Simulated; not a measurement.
**Redistribution: CH2ClF + CHCl2I → CH2ClI + CHCl2F**

Species: CH2ClF (chlorofluoromethane) `FCCl`, singlet; CHCl2I (dichloroiodomethane) `ClC(Cl)I`, singlet; CH2ClI (chloroiodomethane) `ClCI`, singlet; CHCl2F (dichlorofluoromethane) `FC(Cl)Cl`, singlet. The partners trade F for I; both sit on C, so the bond types are kept.

Shapes, held fixed at every level: PBE0-D4/def2-TZVP. Programs: an electronic-structure code. The zero-point and thermal change to 298 K, harmonic and unscaled (PBE0-D4/def2-TZVP), is -0.7 kJ/mol.

```
                level                    kind  ΔH(298 K) (kJ/mol)  less CCSD(T)/def2-TZVPP core time (sum over the molecules)
        HF/def2-TZVPP            Hartree–Fock               -23.0                     -4.8                                  –
  B3LYP-D4/def2-TZVPP           global hybrid               -16.9                     +1.3                               24 s
r2SCAN0-D4/def2-TZVPP           global hybrid               -21.4                     -3.2                               29 s
   wB97M-V/def2-TZVPP  range-separated hybrid               -20.0                     -1.8                               59 s
    B2PLYP/def2-TZVPP           double hybrid               -18.3                     -0.1                               32 s
         MP2/def2-SVP     perturbation theory               -20.6                     -2.4                                  –
   CCSD(T)/def2-TZVPP   coupled cluster or CI               -18.2                      0.0                            2.1 min
```

The highest level, CCSD(T)/def2-TZVPP, gives ΔH(298 K) = -18.2 kJ/mol; the levels span -23.0 to -16.9. The column of differences is taken from that level and isn't an error. No measured value is set beside it here. For atoms past krypton def2 sets carry core potentials with scalar relativity. Correlated rows may include outer-core shells of I, which these sets cover unevenly. Core time is wall time times threads, on shared x86 and Arm servers, and rough.

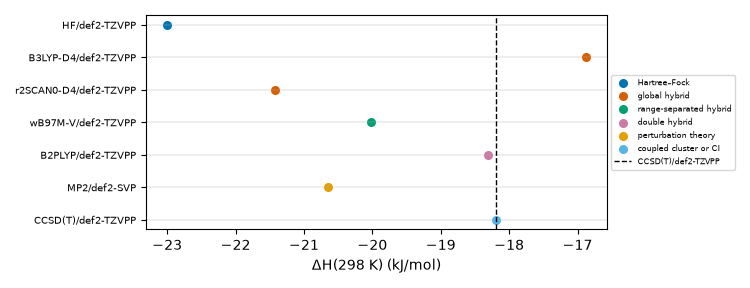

The values of the table, level by level.

Cost: 28 timed runs behind this (inputs of 5 atoms) needed 0.35 to 50 s of wall time each (median 3.4 s), on 2 to 4 threads of Arm Neoverse V1 or Arm Neoverse V2 (where recorded). Of these: CCSD(T)/def2-SVP single point (4 runs), 0.35 to 2.2 s each; B3LYP-D4/def2-TZVPP single point (4 runs), 0.8 to 4.5 s each; r2SCAN0-D4/def2-TZVPP single point (4 runs), 1.2 to 5 s each; wB97M-V/def2-TZVPP single point (4 runs), 2.4 to 10 s each; CCSD(T)/def2-TZVPP single point (4 runs), 2.4 to 27 s each; PBE0-D4/def2-TZVP vibrational analysis (4 runs), 9.5 to 50 s each. Each time covers all that its run computed. Some hosts were shared with other jobs. The program was a development build.
